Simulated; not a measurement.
# Ionisation energy of 1T-CdCl₂ under 1T-PtTe₂

1T-CdCl₂ under 1T-PtTe₂ between vacuum on both sides (PBE-D3(BJ), 12 × 12 k-points in the plane). The curve is the electrostatic potential energy of an electron, averaged over planes parallel to the surface; zero is the valence edge.

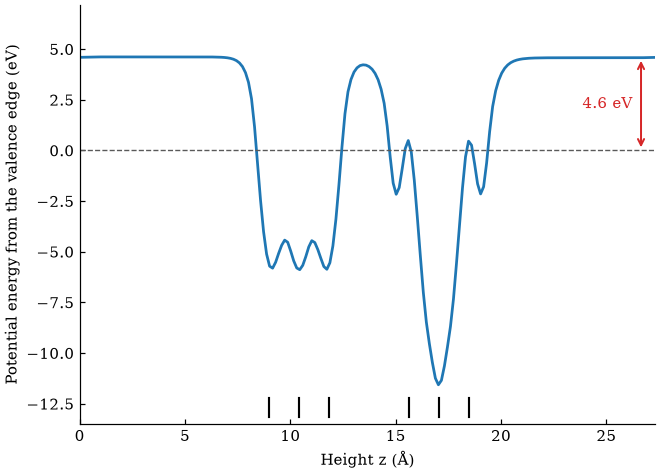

Away from the layers the potential is flat, and its height above the valence edge is the ionisation energy: 4.6 eV on both faces. The ticks at the foot mark the six atomic layers, 9.5 Å from the first to the last. Near the atoms the curve depends on how their cores are smoothed; only its flat parts count here. PBE puts the valence edge too high as a rule, so measured ionisation energies tend to be larger. Both sheets share one cell in the plane, so at least one of them is strained.

Unless a measurement is named, the values are calculated.

Measured cost: 40 s on 2 threads of Arm Neoverse V2, shared host (SCF, bands and DOS, PBE-D3(BJ), CdTe2PtCl2, 6 atoms, k-mesh 12×12×1, cutoff 420 eV).
